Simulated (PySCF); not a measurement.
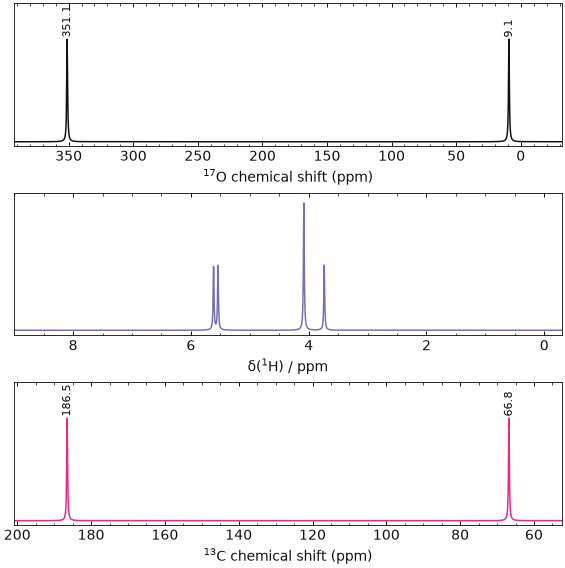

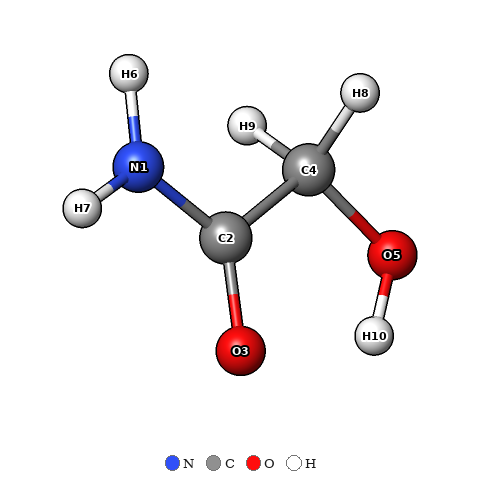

Spectrum and numbered structure of C₂H₅NO₂ (glycolamide), SMILES NC(=O)CO. GIAO shifts, WP04/pcSseg-2 (IEF-PCM chloroform), PySCF, at a PBE0-D3(BJ)/def2-TZVP geometry (no frequency check), against H₂O for ¹⁷O, TMS for ¹H and TMS for ¹³C computed at the same level (¹⁷O: a single water molecule, while the usual scale starts at liquid water and gives values some tens of ppm lower). fully decoupled, line heights follow the number of nuclei, widths are arbitrary (no quadrupolar broadening); values of one conformer, averaged over methyl-type rotors and exact or near symmetry; other conformers aren't averaged in. Protons on N, O or S are those of the isolated molecule, without hydrogen bonds to neighbours or exchange.

Assign the ¹⁷O signals to the numbered atoms.

```csv
δ (ppm),nuclei,atoms
351.1,1,O3
9.1,1,O5
```

Which atoms give which ¹H line?

```tsv
δ (ppm)	nuclei	atoms
5.61	1	H6
5.54	1	H7
4.08	2	H8, H9
3.74	1	H10
```

The order of signals that lie close, as those under 0.08 ppm apart, is within the error of the method.

Assign the ¹³C signals to the numbered atoms.

| δ (ppm) | nuclei | atoms |
| --- | --- | --- |
| 186.5 | 1 | C2 |
| 66.8 | 1 | C4 |

Timing: the WP04/pcSseg-2 NMR shielding run behind this (10 atoms in its input) needed 32 s on one thread of Intel Xeon Platinum 8488C, with a peak memory of 0.96 GiB. The host was shared with other jobs, which can slow a run.
